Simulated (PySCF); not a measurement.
# SiH4S: NMR shielding calculation

SiH4S, computed with GIAO mPW1PW91/pcSseg-1 NMR shielding, non-relativistic, gas phase (PySCF 2.14.0).

The geometry comes from this level: GFN2-xTB. Figures and captions count atoms from 1; the log counts them from 0 in places.

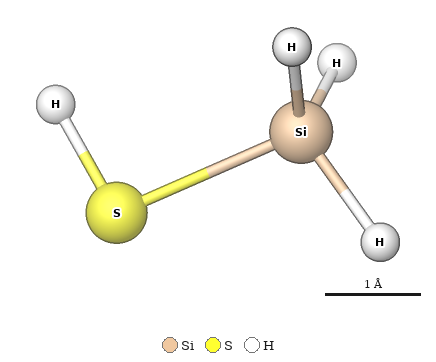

*The input geometry (ball-and-stick view, seen at a tilt).*

Bond lengths as drawn: H–S 1.32 Å, H–Si 1.45 to 1.46 Å and S–Si 2.15 Å.

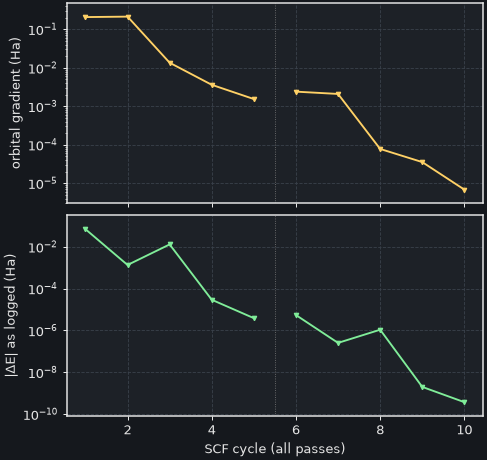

*Convergence of the self-consistent field: orbital gradient and size of the energy change against the SCF cycle. The dotted line marks the change from a coarse to the final integration grid.*

The first 5 cycles use a coarse grid, the final grid takes over at cycle 6, and the field converges after 10 cycles in all.

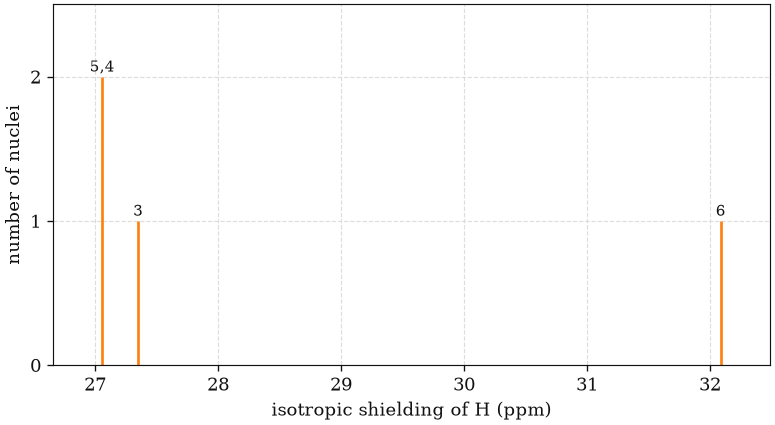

*Isotropic shieldings of the hydrogen nuclei in this fixed geometry, labelled by atom number; shielding grows to the right, so chemical shift grows to the left.*

The least shielded is H5 (27.1 ppm), the most shielded H6 (32.1 ppm).

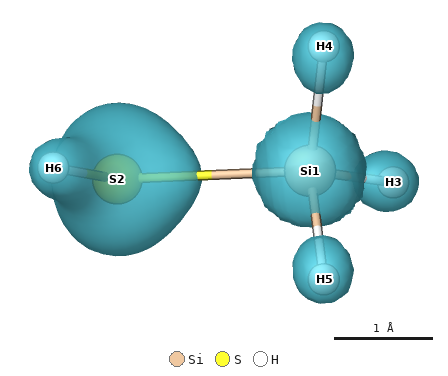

*Isosurface of the electron density at 1 e/Å³ (cyan), seen from the side.*

At this value the surface falls into five separate pieces. It is pinched off along the Si–S (2.15 Å) and Si–H (1.45 Å) contacts. On the grid the lowest density along these lines, outside the cores, is 0.64 e/Å³ (Si–S, 2.15 Å), 1.4 e/Å³ (S–H, 1.32 Å) and 0.84 e/Å³ (Si–H, 1.45 Å).

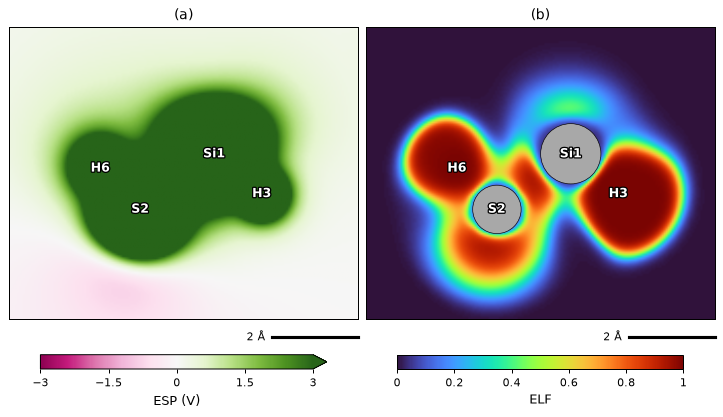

*(a) molecular electrostatic potential; (b) ELF on the plane of atoms S2, Si1 and H3. Grey discs, where drawn, cover atomic cores.*

The section cuts through Si, S and H sites. S–H (1.32 Å): the ELF climbs to about 1 towards the hydrogen, as it does in any bond to H. Si–H (1.45 Å): the ELF climbs to about 1 towards the hydrogen.

The input and output of the run follow.

Input file
```
{"job": {"kind": "nmr", "xc": "mPW1PW91", "basis": "pcSseg-1", "pop": false}, "charge": 0, "multiplicity": 1}
Si    -0.573769     0.041192    -0.074730
S      1.409029    -0.742284    -0.328545
H     -1.392059    -0.870313    -0.852237
H     -0.883032     0.017386     1.349111
H     -0.581900     1.402900    -0.593570
H      2.034221     0.159080     0.413673
```

The first line tells a small driver script what to run in PySCF; the rest is the geometry in Å.

Run as:
```bash
OMP_NUM_THREADS=1 python <driver script> task.json out
```

Log
```
coarse grid: 5728 points
cycle   1  E = -690.0778691170  dE = -6.963e-02  |g| = 2.088e-01  |ddm| = 2.089e+00
cycle   2  E = -690.0792216505  dE = -1.353e-03  |g| = 2.145e-01  |ddm| = 5.775e-01
cycle   3  E = -690.0922241175  dE = -1.300e-02  |g| = 1.359e-02  |ddm| = 2.933e-01
cycle   4  E = -690.0922535538  dE = -2.944e-05  |g| = 3.627e-03  |ddm| = 1.814e-02
cycle   5  E = -690.0922574400  dE = -3.886e-06  |g| = 1.547e-03  |ddm| = 6.950e-03
final grid: 45160 points
cycle   6  E = -690.1034684590  dE = -5.470e-06  |g| = 2.409e-03  |ddm| = 1.046e-02
cycle   7  E = -690.1034687145  dE = -2.555e-07  |g| = 2.098e-03  |ddm| = 5.196e-03
cycle   8  E = -690.1034698030  dE = -1.089e-06  |g| = 7.812e-05  |ddm| = 2.530e-03
cycle   9  E = -690.1034698050  dE = -2.011e-09  |g| = 3.557e-05  |ddm| = 1.612e-04
cycle  10  E = -690.1034698054  dE = -3.753e-10  |g| = 6.849e-06  |ddm| = 5.063e-05
converged SCF energy = -690.1034698054

GIAO shielding tensors (ppm)
atom      isotropic    diamagn.    paramagn.     s11        s22        s33       span
  0 Si     406.910     878.995    -472.085    368.966    406.336    445.428     76.463
  1 S      788.952    1057.486    -268.534    676.691    719.855    970.309    293.618
  2 H       27.350      28.811      -1.461     24.079     25.267     32.704      8.626
  3 H       27.059      28.994      -1.936     22.946     25.317     32.913      9.967
  4 H       27.056      28.985      -1.928     22.936     25.319     32.913      9.977
  5 H       32.088      30.572       1.516     23.816     27.973     44.475     20.659
```

Results in brief

```csv
quantity,value
outcome,converged
total energy,−690.103470 hartree
HOMO,−7.38 eV
LUMO,0.07 eV
dipole moment,1.71 D
"isotropic shielding, Si",406.9 ppm
"isotropic shielding, S",789.0 ppm
"isotropic shielding, H",27.1 to 32.1 ppm
hardware,"1 CPU thread, shared host"
wall time,5.2 s
peak memory,0.31 GiB
```

Hardware used: one thread of Intel Xeon at 2.6 GHz. The machine was shared with other jobs.
